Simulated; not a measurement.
# Ge2WN4 (MoSi2N4-type monolayer): the gap up the ladder of methods, part 2 of 2

Aim: the gap of Ge2WN4 (MoSi2N4-type monolayer) at several levels of theory on one structure, with the time that each takes.

Density functionals, hybrids and G0W0, plane waves, PAW. Known limits of the many-body steps: not at the basis limit; coarse mesh for a sheet; no spin-orbit coupling.

So far. Step 4 (HSE06 on the 6×6×1 mesh): The gap stands +0.38 eV against PBE. Step 5 (PBE0 on the 6×6×1 mesh): The gap stands +1.02 eV against PBE.

In doubt: masses and optical values from hybrid runs of this build are listed as unsure (step 7), which bears on the screening that GW takes from such a start.

### 6. G0W0@PBE, 6×6×1 mesh, 357 empty bands, screening to 65 eV, PAW set soft_1 files

Now the one-shot GW correction: screening in the RPA, then the self-energy of the levels asked for. This step takes PAW set soft_1 files.

This step: G0W0 on PBE, plane waves, PAW; PAW set soft_1.

Input file input.yaml:

```yaml
crystal:
  lattice:
    - [3.0225679901, 0.0, 0.0]
    - [-1.511283995, 2.6176206641, 0.0]
    - [0.0, 0.0, 38.0]
  atoms:
    - { symbol: W, position: [0.0, 0.0, 0.5] }
    - { symbol: "N", position: [0.3333333333, 0.6666666667, 0.5320268673] }
    - { symbol: "N", position: [0.3333333333, 0.6666666667, 0.4679731327] }
    - { symbol: Ge, position: [0.3333333333, 0.6666666667, 0.5814330809] }
    - { symbol: Ge, position: [0.3333333333, 0.6666666667, 0.4185669191] }
    - { symbol: "N", position: [0.6666666667, 0.3333333333, 0.5976206751] }
    - { symbol: "N", position: [0.6666666667, 0.3333333333, 0.4023793249] }
  periodic: [true, true, false]
kpoints:
  mp_grid: { grid: [6, 6, 1] }
hamiltonian:
  xc: pbe
  pseudopotentials: { kind: paw, paw: { folder: soft_1 } }
scf:
  occupations: { method: fixed }
  convergence: { dr2_threshold: 1.0e-10 }
gw:
  n_empty_bands: 357
  ecut_chi: 65.0
  qp_bands: [v2, c2]
  qp_kpoints: band_edges
  screening: { model: contour_deformation }
```

Run with:

```
$ dft run input.yaml --threads 4 --pin off --max-ram 17510MiB --backend cpu --events-out ev --progress --plain --runs-dir out
```

Numbers of over 12 decimals in the logs are rounded to 6 here.

What it wrote:

```text
[...]
Crystal: 7 atoms, lattice volume = 300.654 Å³
Basis set: ecut = 420 eV, 5767 PW (Γ)
Bands: 38, of which v1, the nominal top of the filled ones, is band 31 counted from 1 (30 counted from 0)
Symmetry: 12 space group operations
[...]
k-points: 7 of 36 (time reversal used)
[...]
1    33     -2.7779   -12.6282    -4.2468   -17.8545  0.7656    -1.7651    -1.7984  root
[...]
6    30     -7.9055   -21.3675     3.8005   -17.0943  0.7323    -8.3840    -8.3781  root
     6    31     -5.8928   -20.3680     0.9936   -19.4145  0.7557    -5.8528    -5.8527  root
     6    32     -4.0456   -16.4833    -3.1064   -20.3211  0.7543    -3.3008    -3.3142  root
     6    33     -1.7398   -14.7228    -4.6428   -20.3509  0.7462    -0.7190    -0.7545  root
[key lines of the parts left out:]
SCF converged after 13 iterations
Free energy (F): -20513.381529 eV
Fermi energy:    -5.360528 eV
```

Wall time 4.2 min (4 threads of Arm Neoverse V1, shared host); peak memory 3.4 GiB.

Numbers from this step:

| Property | Result |
| --- | --- |
| bands summed | 388 |
| plane waves in the screening matrix | 295 |
| G0W0 gap on the mesh | 1.882 eV |
| k of the valence top | 0, 0, 0 |
| k of the conduction bottom | 0.3333, 0.3333, 0 |
| starting gap on the mesh | 1.315 eV |
| least direct G0W0 gap on the computed points | 2.538 eV |

The gap on the mesh goes from 1.31 eV to 1.88 eV, a correction of +0.57 eV. Between the two edge states, bare exchange in place of the xc potential would open the gap by 4.09 eV, and correlation takes back 3.53 eV. The start differs from the 1.26 eV found before because this mesh misses an edge.

### 7. G0W0@HSE06, 6×6×1 mesh, 166 empty bands, screening to 39 eV, PAW set soft_1 files

The same correction from a different start measures what one shot leaves open. Bands and cutoff are not those of the step before, so part of the change comes from them.

This step: G0W0 on HSE06, plane waves, PAW; PAW set soft_1.

input.yaml: that of step 6 with these lines changed.

```diff
@@ -17,3 +17,3 @@
 hamiltonian:
-  xc: pbe
+  xc: hse06
   pseudopotentials: { kind: paw, paw: { folder: soft_1 } }
@@ -21,6 +21,5 @@
   occupations: { method: fixed }
-  convergence: { dr2_threshold: 1.0e-10 }
 gw:
-  n_empty_bands: 357
-  ecut_chi: 65.0
+  n_empty_bands: 166
+  ecut_chi: 39.0
   qp_bands: [v2, c2]
```

What it wrote:

```text
[...]
Crystal: 7 atoms, lattice volume = 300.654 Å³
Basis set: ecut = 420 eV, 5767 PW (Γ)
Bands: 38, of which v1, the nominal top of the filled ones, is band 31 counted from 1 (30 counted from 0)
Symmetry: 12 space group operations
[...]
k-points: 7 of 36 (time reversal used)
[...]
1    32     -2.9035   -12.8031    -3.3499   -17.1161  0.8012    -1.9210    -1.9404  root
     1    33     -2.2825   -12.2764    -3.8519   -17.0290  0.7997    -1.3635    -1.3818  root
[...]
6    30     -8.9525   -21.4121     3.6376   -18.0709  0.7731    -8.6569    -8.6562  root
     6    31     -6.3404   -20.1124     1.1167   -19.5182  0.7899    -5.8212    -5.8179  root
     6    32     -4.0404   -16.4371    -2.6276   -20.0682  0.7880    -3.0166    -3.0369  root
     6    33     -1.2075   -14.5724    -4.1340   -19.6518  0.7781    -0.2379    -0.2622  root
[key lines of the parts left out:]
Free energy (F): -20515.649636 eV
Fermi energy:    -5.678548 eV
```

Wall time 4.3 min (4 threads); peak memory 6.4 GiB.

Numbers from this step:

| Property | Result |
| --- | --- |
| bands summed | 197 |
| plane waves in the screening matrix | 189 |
| G0W0 gap on the mesh | 2.111 eV |
| k of the valence top | 0, 0, 0 |
| k of the conduction bottom | 0.3333, 0.3333, 0 |
| starting gap on the mesh | 1.638 eV |
| least direct G0W0 gap on the computed points | 2.781 eV |

Against the run with 6×6×1 mesh, 357 empty bands, screening to 65 eV, PAW set soft_1 files on PBE, the gap moves by +0.23 eV, while the start moved by +0.32 eV.

### 8. Gap and cost by level

Times are wall times on 4 threads of Arm Neoverse V1, shared host, good to a factor of about two. G0W0 rows are gaps on the mesh, lowered by the amount that the mesh misses the start's edges, a rough step that assumes the same correction there, and left as they are where G0W0 moved an edge. Each GW time includes its own self-consistent start, and the row with a band path holds that path's cost.

| level | mesh | empty bands, cutoff | gap (eV) | least direct gap (eV) | time |
| --- | --- | --- | --- | --- | --- |
| PBE | 9×9×1 | - | 1.26 | 1.76 | 12 s |
| PBE+SOC | 9×9×1 | - | 1.24 | 1.60 | 86 s |
| HSE06 | 6×6×1 | - | 1.64 | 2.30 | 1.7 min |
| PBE0 | 6×6×1 | - | 2.28 | 2.95 | 1.8 min |
| G0W0@PBE | 6×6×1 | 357, 65 eV | 1.83 | - | 4.2 min |
| G0W0@HSE06 | 6×6×1 | 166, 39 eV | 2.11 | - | 4.3 min |

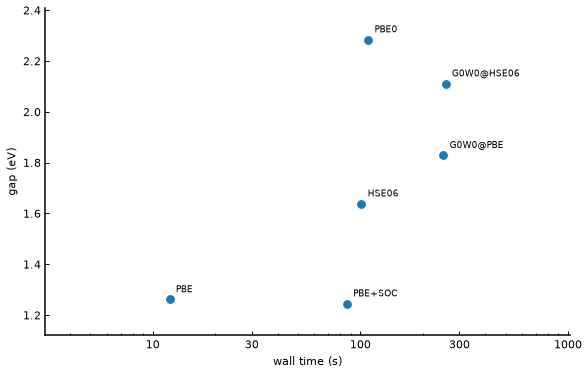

Gap against wall time for each level.

### 9. What came out

| Property | Result |
| --- | --- |
| PBE | 1.26 eV |
| PBE+SOC | 1.24 eV |
| HSE06 | 1.64 eV |
| PBE0 | 2.28 eV |
| G0W0@PBE | 1.83 eV (388 bands) |
| G0W0@HSE06 | 2.11 eV (197 bands) |
| how G0W0 is read | gap on the mesh, lowered by the amount that the mesh misses the start's edges, a rough step that assumes the same correction there |
| known limits | not at the basis limit; coarse mesh for a sheet; no spin-orbit coupling |

The lowest rung within 0.25 eV of G0W0@PBE is HSE06 (1.64 eV), though that yardstick moves with the start of G0W0. Of the functionals, HSE06 lies nearest G0W0@PBE (−0.19 eV), at 0.40 times its time. The G0W0 values span 0.28 eV over their starting points, which themselves span 0.38 eV; the highest and lowest are at different counts of bands, so the spread is not like for like. PBE0 lies 0.65 eV above HSE06, from the long-range exchange that HSE06 screens away. Spin-orbit coupling changes the PBE gap by −0.02 eV; only rows marked SOC hold it. The G0W0 rows differ in bands and cutoff, so their differences hold a basis part of either sign. Bands and cutoff are finite, so the gap is not at the basis limit. The miss can reach some tenths of an eV and take either sign; the mesh is an error of its own. Mesh or cutoff lie under what a gap needs, so these runs test behaviour and cost; their gaps are not to be quoted. The mesh in the plane is coarse for a sheet; gap and any exciton binding can still move on denser ones.

[Paths, hosts, dates, memory and timing lines, banners, echoed tables and standing remarks are left out of the program output.]

[Logs are printed without paths, hosts, clocks, repeated set-up lines and the standing remarks that a program may print on its own settings, such as how far it seeks lower states.]

[Runs of the session that timed out or met a known fault of the program may be left out.]

[Cells called generated may have been cut or substituted from an entry of the Crystallography Open Database or the Materials Project.]

[Hosts, paths, dates, database ids (printed as entryN), source tags and the programs' standing remarks are cut or masked in the printed files.]
